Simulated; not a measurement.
# Simulated STM of 1T-HfO2 on Al(111), part 2 of 3

Aim: Tersoff-Hamann images and vacuum spectra of 1T-HfO2 on Al(111).

Plane-wave DFT, PBE-D3(BJ), built-in PAW (the session's first sound run).

So far: Starting point; Relaxation.

## 2. Relaxation (continued)

Relaxation path:

```csv
step,energy less that of the first step (eV),largest force component (eV/Å)
1,0.0000,4.0219
2,-2.9070,1.8095
3,-3.4207,0.4176
4,-3.4637,0.0461
5,-3.4665,0.0341
6,-3.4678,0.0157
7,-3.4678,0.0097
```

The run keeps the 3 symmetry operations that it works with, so distortions that break them were not tested.

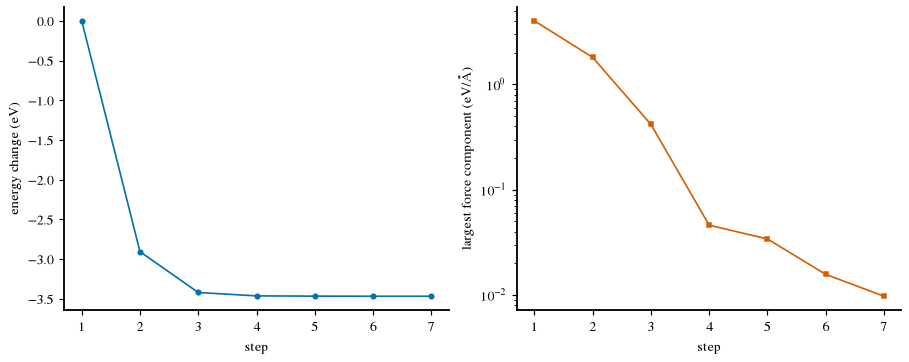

Energy and largest force along the relaxation.

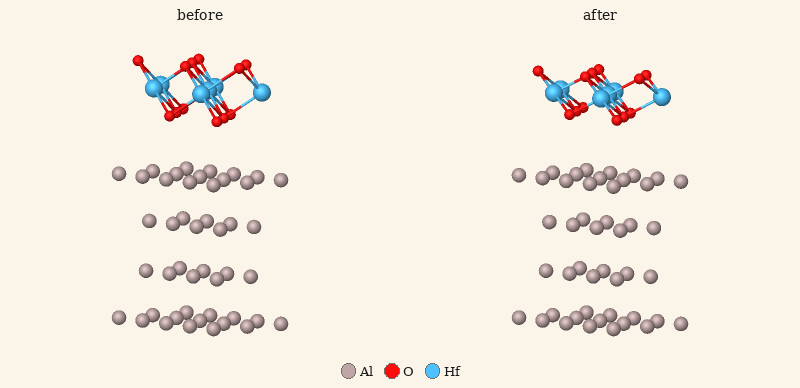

The structure before and after the relaxation, drawn at the same scale.

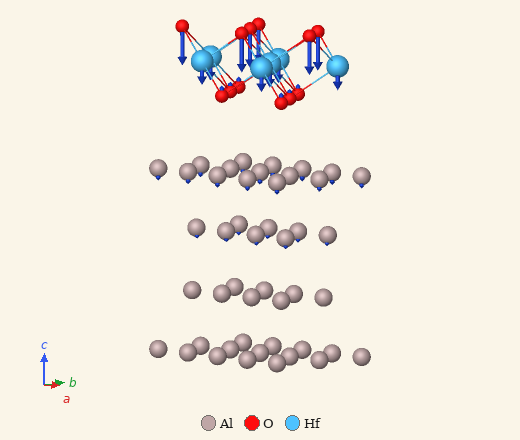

Displacements in the relaxation, exaggerated; the longest in the cell stands for 0.51 Å. 2×1×1 cells are drawn. Some periodic images of atoms are drawn too.

The atoms that moved most (Å):

```csv
atom,dx,dy,dz,length
O23,0.001,-0.001,-0.507,0.507
O24,-0.002,0.000,-0.507,0.507
O25,0.001,0.001,-0.507,0.507
Hf20,0.000,-0.001,-0.221,0.221
Hf22,-0.001,0.000,-0.221,0.221
Hf21,0.000,0.001,-0.221,0.221
Al13,-0.001,0.000,-0.073,0.073
Al14,0.001,-0.001,-0.073,0.073
```

The relaxed structure:

```cif
data_structure
_symmetry_space_group_name_H-M 'P 1'
_symmetry_Int_Tables_number 1
_cell_length_a 5.6118
_cell_length_b 5.6118
_cell_length_c 29.5334
_cell_angle_alpha 90.000
_cell_angle_beta 90.000
_cell_angle_gamma 120.000
_cell_volume 805.48
loop_
_atom_site_label
_atom_site_type_symbol
_atom_site_fract_x
_atom_site_fract_y
_atom_site_fract_z
_atom_site_occupancy
Al1 Al 0.00000 0.00000 0.28781 1
Al2 Al 0.00000 0.50000 0.28781 1
Al3 Al 0.50000 0.00000 0.28781 1
Al4 Al 0.50000 0.50000 0.28781 1
Al5 Al 0.33333 0.16667 0.36698 1
Al6 Al 0.33333 0.66667 0.36698 1
Al7 Al 0.83333 0.16667 0.36698 1
Al8 Al 0.83333 0.66667 0.36698 1
Al9 Al 0.16769 0.33373 0.44440 1
Al10 Al 0.16667 0.83333 0.44438 1
Al11 Al 0.66627 0.33396 0.44440 1
Al12 Al 0.66604 0.83231 0.44440 1
Al13 Al 0.99973 0.99998 0.52287 1
Al14 Al 0.00002 0.49975 0.52287 1
Al15 Al 0.50025 0.00027 0.52287 1
Al16 Al 0.50000 0.50000 0.52494 1
O17 O 0.50000 0.50000 0.62896 1
O18 O 0.83333 0.16667 0.62934 1
O19 O 0.16667 0.83333 0.62934 1
Hf20 Hf 0.49998 0.16653 0.66207 1
Hf21 Hf 0.83347 0.83345 0.66207 1
Hf22 Hf 0.16655 0.50002 0.66207 1
O23 O 0.49999 0.83305 0.69504 1
O24 O 0.83306 0.50001 0.69504 1
O25 O 0.16695 0.16694 0.69504 1
```

Numbers from this step:

```
energy at zero smearing        : -59185.8219 eV
work function, upper face      : 3.854 eV
work function, lower face      : 4.046 eV
dipole along the normal        : 0.02901 e·Å
step between the vacuum levels : -0.1924 eV
```

The relaxation took 7 steps and lowered the energy by 3.5 eV; the largest force on the free atoms ends at 0.0097 eV/Å.

The work function of the upper face is 3.85 eV.

## 3. Band densities for the images

This step: plane-wave DFT, PBE-D3(BJ), built-in PAW; Tersoff-Hamann images.

In the Tersoff-Hamann model the current follows the density of the states between the Fermi level and the bias, at the tip's place. That density is a faint tail, so the mesh is dense, empty bands are added and converged tightly, and narrow windows give the spectrum.

input.yaml reads:

```yaml
crystal:
  lattice:
    - [5.6118446165, 0.0, 0.0]
    - [-2.8059223083, 4.86, 0.0]
    - [0.0, 0.0, 29.5333966465]
  atoms:
    - { symbol: Al, position: [0.0, 0.0, 0.2878097667] }
    - { symbol: Al, position: [0.0, 0.5, 0.2878097667] }
    - { symbol: Al, position: [0.5, 0.0, 0.2878097667] }
    - { symbol: Al, position: [0.5, 0.5, 0.2878097667] }
    - { symbol: Al, position: [0.3333333333, 0.1666666667, 0.366983477] }
    - { symbol: Al, position: [0.3333333333, 0.6666666667, 0.366983477] }
    - { symbol: Al, position: [0.8333333333, 0.1666666667, 0.366983477] }
    - { symbol: Al, position: [0.8333333333, 0.6666666667, 0.366983477] }
    - { symbol: Al, position: [0.1676893491, 0.3337284295, 0.4443997855] }
    - { symbol: Al, position: [0.1666666667, 0.8333333333, 0.4443801069] }
    - { symbol: Al, position: [0.6662715705, 0.3339609196, 0.4443997855] }
    - { symbol: Al, position: [0.6660390804, 0.8323106509, 0.4443997855] }
    - { symbol: Al, position: [-0.0002676296, -2.03515e-05, 0.5228731796] }
    - { symbol: Al, position: [2.03515e-05, 0.499752722, 0.5228731796] }
    - { symbol: Al, position: [0.500247278, 0.0002676296, 0.5228731796] }
    - { symbol: Al, position: [0.5, 0.5, 0.5249368824] }
    - { symbol: O, position: [0.5, 0.5, 0.628963201] }
    - { symbol: O, position: [0.8333333333, 0.1666666667, 0.6293420716] }
    - { symbol: O, position: [0.1666666667, 0.8333333333, 0.6293422376] }
    - { symbol: Hf, position: [0.4999811993, 0.1665271748, 0.6620696208] }
    - { symbol: Hf, position: [0.8334728252, 0.8334540244, 0.6620696208] }
    - { symbol: Hf, position: [0.1665459756, 0.5000188007, 0.6620696208] }
    - { symbol: O, position: [0.4999854146, 0.8330460019, 0.6950368006] }
    - { symbol: O, position: [0.8330605874, 0.5000145854, 0.6950368006] }
    - { symbol: O, position: [0.1669539981, 0.1669394126, 0.6950368006] }
kpoints:
  mp_grid: { grid: [12, 12, 1] }
hamiltonian:
  xc: pbe
  dispersion: d3bj
scf:
  occupations: { method: fermi_dirac, width: 0.05 }
  convergence: { dr2_threshold: 1.0e-09 }
  n_extra_bands: 46
efield:
  axis: 3
  dipole_correction: true
  ramp_position: 0.97
  ramp_width: 0.06
output:
  band_densities:
    - { e_range: [-0.1, 0] }
    - { e_range: [-0.5, 0] }
    - { e_range: [-1.0, 0] }
    - { e_range: [0, 0.1] }
    - { e_range: [0, 0.5] }
    - { e_range: [0, 1.0] }
    - { e_range: [-2.0, -1.8] }
    - { e_range: [-1.8, -1.6] }
    - { e_range: [-1.6, -1.4] }
    - { e_range: [-1.4, -1.2] }
    - { e_range: [-1.2, -1.0] }
    - { e_range: [-1.0, -0.8] }
    - { e_range: [-0.8, -0.6] }
    - { e_range: [-0.6, -0.4] }
    - { e_range: [-0.4, -0.2] }
    - { e_range: [-0.2, 0.0] }
    - { e_range: [0.0, 0.2] }
    - { e_range: [0.2, 0.4] }
    - { e_range: [0.4, 0.6] }
    - { e_range: [0.6, 0.8] }
    - { e_range: [0.8, 1.0] }
    - { e_range: [1.0, 1.2] }
    - { e_range: [1.2, 1.4] }
    - { e_range: [1.4, 1.6] }
    - { e_range: [1.6, 1.8] }
    - { e_range: [1.8, 2.0] }
  band_residual_tolerance: 0.0001
  dos: { projected: true, e_range: [-5, 4] }
  write_potential: true
  write_density: true
  volumetric_format: npy
```

On the command line:

```
$ dft run input.yaml --threads 4 --pin off --max-ram 6144MiB --backend cpu --events-out ev --progress --plain --runs-dir out
```

Numbers of over 12 decimals in the logs are rounded to 6 here.

The program printed:

```text
[...]
Crystal: 25 atoms, lattice volume = 805.481 Å³
Basis set: ecut = 420 eV, 15771 PW (Γ)
Bands: 127, of which v1, the nominal top of the filled ones, is band 81 counted from 1 (80 counted from 0)
Symmetry: 3 space group operations
[...]
k-points: 26 of 144 (time reversal used)
[...]
SCF iter   1: F=—  HF=-59185.951531 eV  |F-HF|=—  |Δ(HF+E_count)|=         —  Δρ=2.06e-3  dr2=6.82e-1  ethr=1.77e-3  p=-0.165 e·Å  D=-3.71e-2 V/Å  ΔV_dip=1.10 eV  dr2_dipole=2.51e-1  V_vac-E_F(+/−)=5.03/3.93 eV  ⟨swp⟩=7.2  Hψ=15051  notcnv=0  defer=615
[...]
SCF iter  12: F=-59185.886719 eV  HF=-59185.886719 eV  |F-HF|=1.75e-10  |Δ(HF+E_count)|=   3.67e-9  Δρ=1.63e-7  dr2=4.55e-10  ethr=1.00e-12  p=0.031 e·Å  D=6.87e-3 V/Å  ΔV_dip=-0.20 eV  dr2_dipole=3.75e-11  V_vac-E_F(+/−)=3.83/4.04 eV  ⟨swp⟩=24.5  Hψ=22010  notcnv=0
SCF 1 converged in 12 iterations: F = -59185.886719 eV  dr2 = 4.55e-10
[...]
SCF converged after 12 iterations
Free energy (F): -59185.886719 eV
[...]
Internal energy: -59185.834331 eV  (E = F + TS)
E sigma→0 (E₀):  -59185.860525 eV
Entropy (-TS):   -0.052389 eV (-2.096 meV/atom)
Fermi energy:    2.783910 eV
Dipole field:    D = 0.006878 V/Å  (p = 0.030618 e·Å, saw-weighted, corrected)
Work function:   Φ+ = 3.8335 eV   Φ− = 4.0366 eV
[...]
--- Band table (eV; the first three rows and the last of 26) ---
  k-point 0: bands = [... 77 lower, 0.8308, 0.8308, 0.8518, 2.2291, 2.6899, 2.6899, 2.7756, 2.8281, ... 42 higher]
  k-point 1: bands = [... 77 lower, 1.1087, 1.1236, 1.4904, 1.9840, 2.2701, 2.3429, 2.3972, 3.2321, ... 42 higher]
  k-point 2: bands = [... 77 lower, 1.4068, 1.5990, 1.6202, 2.0731, 2.1177, 2.3901, 2.6598, 3.2543, ... 42 higher]
  k-point 25: bands = [... 77 lower, 1.1732, 2.1161, 2.1228, 3.3113, 3.6119, 3.6249, 3.6299, 4.0072, ... 42 higher]
--- Band densities, each state counted as filled ---
  window                                       electrons  max residual (eV)  cut levels
  e_range: [-0.1, 0]                            1.041667             4.4e-6           0
  e_range: [-0.5, 0]                            4.125000             4.4e-6           0
  e_range: [-1, 0]                              7.111111             4.4e-6           0
  e_range: [0, 0.1]                             0.277778             8.0e-6           0
  e_range: [0, 0.5]                             3.791667             3.5e-5           0
  e_range: [0, 1]                               9.236111             3.5e-5           0
  e_range: [-2, -1.8]                           1.152778             8.6e-7           0
  e_range: [-1.8, -1.6]                         1.083333             8.0e-7           0
  e_range: [-1.6, -1.4]                         1.083333             8.0e-7           0
  e_range: [-1.4, -1.2]                         0.833333             7.6e-7           0
  e_range: [-1.2, -1]                           1.583333             1.3e-6           0
  e_range: [-1, -0.8]                           1.583333             2.8e-6           0
  e_range: [-0.8, -0.6]                         0.805556             1.1e-6           0
  e_range: [-0.6, -0.4]                         1.263889             1.4e-6           0
  e_range: [-0.4, -0.2]                         1.750000             2.0e-6           0
  e_range: [-0.2, 0]                            1.708333             4.4e-6           0
  e_range: [0, 0.2]                             1.208333             3.5e-5           0
  e_range: [0.2, 0.4]                           1.708333             3.1e-5           0
  e_range: [0.4, 0.6]                           1.486111             3.2e-5           0
  e_range: [0.6, 0.8]                           1.458333             2.6e-5           0
  e_range: [0.8, 1]                             3.375000             3.0e-5           0
  e_range: [1, 1.2]                             4.013889             3.1e-5           0
  e_range: [1.2, 1.4]                           2.666667             3.5e-5           0
  e_range: [1.4, 1.6]                           1.972222             2.5e-5           0
  e_range: [1.6, 1.8]                           2.625000             3.1e-5           0
  e_range: [1.8, 2]                             2.944444             3.3e-5           0
```

It took 2.5 min on 4 threads of Arm Neoverse V1, shared host; peak memory 4.2 GiB; 9.8 min of CPU time.

Reading the cycles: dr2 is the Hartree energy of the density residual (eV), the measure of convergence; HF is the Harris–Foulkes estimate of the energy, which meets the free energy F at convergence.

Numbers from this step:

```yaml
energy_at_zero_smearing: -59185.8605 eV
work_function_upper_face: 3.833 eV
work_function_lower_face: 4.037 eV
dipole_along_the_normal: 0.03062 e·Å
decay_constant_at_minus_0p1_v: 1.094 Å⁻¹
decay_constant_at_minus_0p5_v: 1.065 Å⁻¹
decay_constant_at_minus_1_v: 1.064 Å⁻¹
decay_constant_at_plus_0p1_v: 1.214 Å⁻¹
decay_constant_at_plus_0p5_v: 1.281 Å⁻¹
decay_constant_at_plus_1_v: 1.219 Å⁻¹
step_between_the_vacuum_levels: -0.2031 eV
```

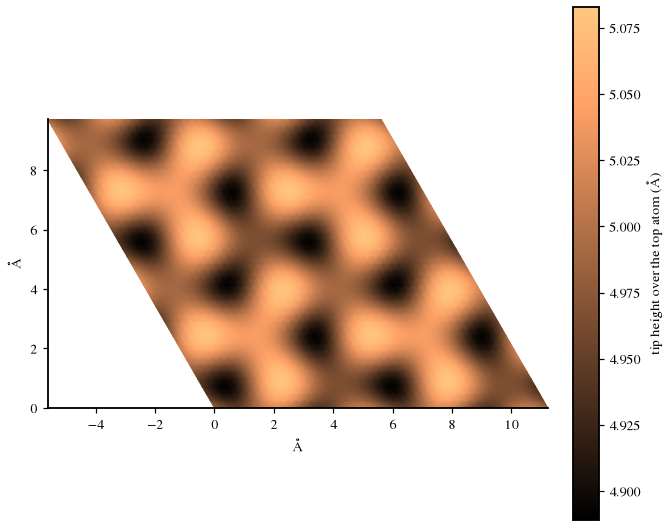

Tip height over the top atom over a1 and a2. Constant current at the density 1.894e-09 e/Å^3, sample bias +0.5 V. The cell is repeated, with its origin at the lower left corner.

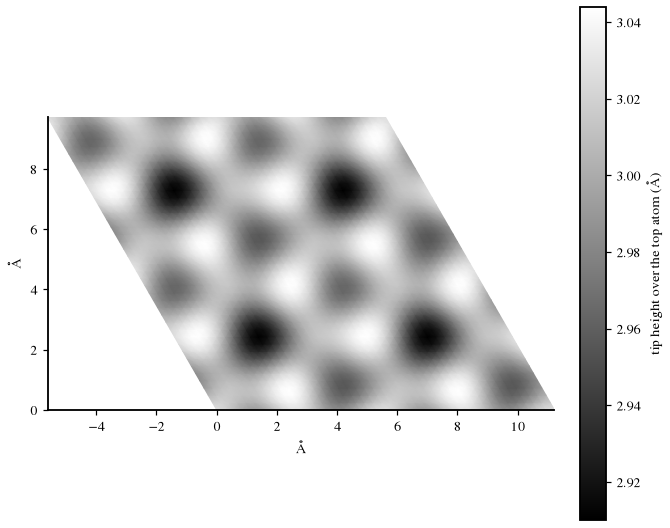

Tip height over the top atom over a1 and a2. Constant current at the density 9.274e-08 e/Å^3, sample bias -0.1 V. The cell is repeated, with its origin at the lower left corner.

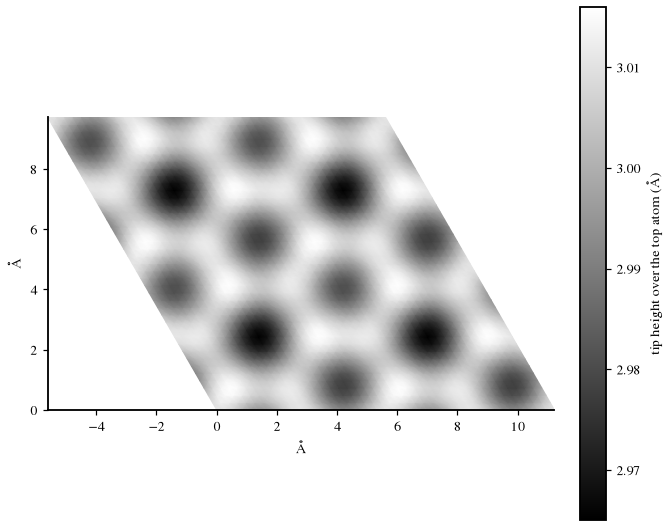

Tip height over the top atom over a1 and a2. Constant current at the density 6.494e-07 e/Å^3, sample bias -0.5 V. The cell is repeated, with its origin at the lower left corner.

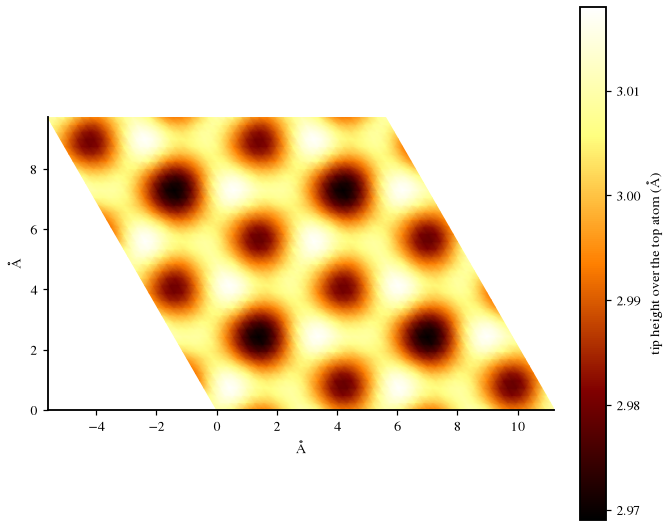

Tip height over the top atom over a1 and a2. Constant current at the density 9.598e-07 e/Å^3, sample bias -1 V. The cell is repeated, with its origin at the lower left corner.

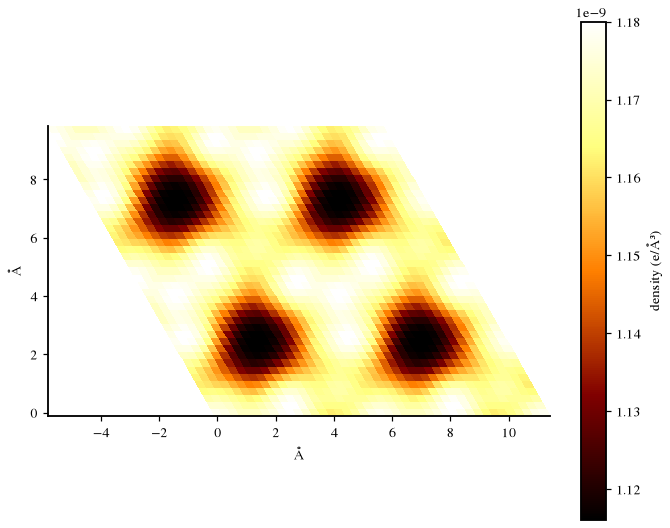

Density over a1 and a2. Constant height 5 Å over the top atom, sample bias -0.1 V. The cell is repeated, with its origin at the lower left corner.

Local density of states 4 A over the top atom against energy, zero at the Fermi level; values in e/(Å³ eV):

```csv
energy (eV),mean over the cell,over O (atom 23),over Hf (atom 20)
-1.90,2.6e-9,2.0e-9,3.1e-9
-1.70,1.6e-9,1.6e-9,1.4e-9
-1.50,4.7e-9,4.2e-9,5.2e-9
-1.30,2.0e-9,2.0e-9,2.3e-9
-1.10,5.3e-9,5.6e-9,5.1e-9
-0.90,2.7e-9,3.2e-9,2.5e-9
-0.70,2.3e-9,2.0e-9,2.4e-9
-0.50,2.9e-7,2.9e-7,2.9e-7
-0.30,2.3e-7,2.3e-7,2.3e-7
-0.10,5.5e-8,5.5e-8,5.7e-8
-0.05,1.0e-7,1.0e-7,1.1e-7
0.05,1.4e-8,1.2e-8,1.9e-8
0.10,2.5e-8,2.1e-8,3.2e-8
0.30,3.1e-8,1.4e-8,4.5e-8
0.50,8.7e-8,5.9e-8,1.4e-7
0.70,7.1e-7,4.2e-7,9.8e-7
0.90,4.0e-6,2.8e-6,5.6e-6
1.10,2.2e-5,2.0e-5,2.5e-5
1.30,7.9e-6,7.0e-6,9.6e-6
1.50,4.5e-5,4.4e-5,4.6e-5
1.70,6.6e-5,6.5e-5,6.8e-5
1.90,5.2e-5,5.1e-5,5.4e-5
```

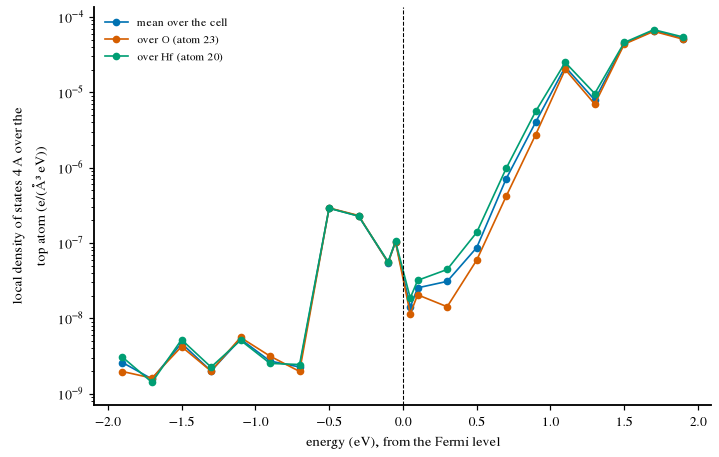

Local density of states 4 A over the top atom against energy.

States from -0.1 to 0 eV. Table of planar mean of the window's density by height over the top atom:

```csv
height over the top atom (Å),planar mean of the window's density (e/Å³)
1.50,3.1e-6
1.75,1.6e-6
2.00,8.9e-7
2.25,5.0e-7
2.50,2.8e-7
2.75,1.6e-7
3.00,9.3e-8
3.25,5.3e-8
3.50,3.1e-8
3.75,1.8e-8
4.00,1.0e-8
4.25,6.0e-9
4.50,3.5e-9
4.75,2.0e-9
5.00,1.2e-9
5.25,6.6e-10
5.50,3.8e-10
5.75,2.1e-10
6.00,1.1e-10
6.25,5.4e-11
6.50,2.2e-11
6.75,6.3e-12
7.00,1.2e-12
7.25,5.5e-12
```

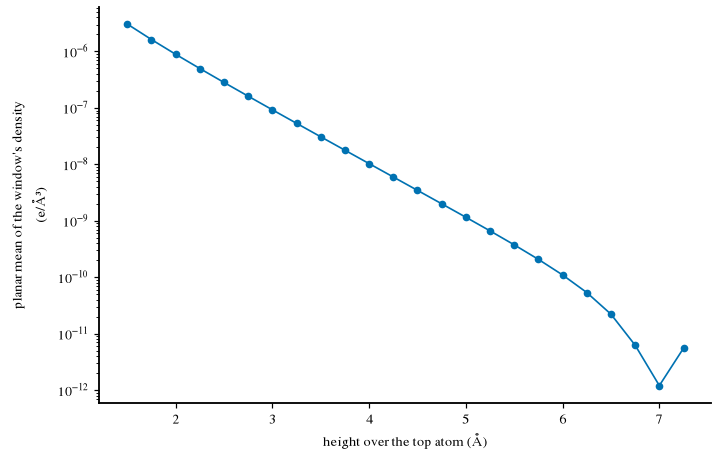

Planar mean of the window's density against height over the top atom.

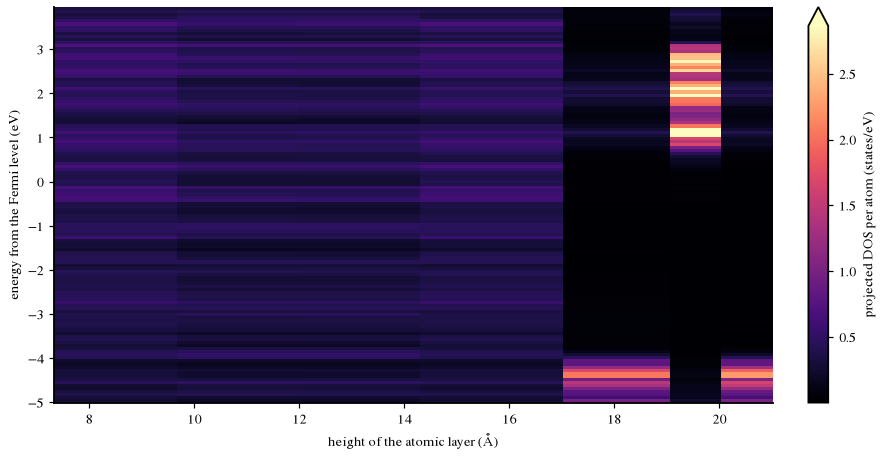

Projected DOS per atom over height of the atomic layer and energy from the Fermi level. Layers: Al4 Al4 Al4 Al4 O3 Hf3 O3 from below.

[end of part 2 of 3]

[Logs are printed without paths, hosts, clocks, repeated set-up lines and the standing remarks that a program may print on its own settings, such as how far it seeks lower states.]

[Hosts, paths, dates, database ids (printed as entryN), source tags and the programs' standing remarks are cut or masked in the printed files.]
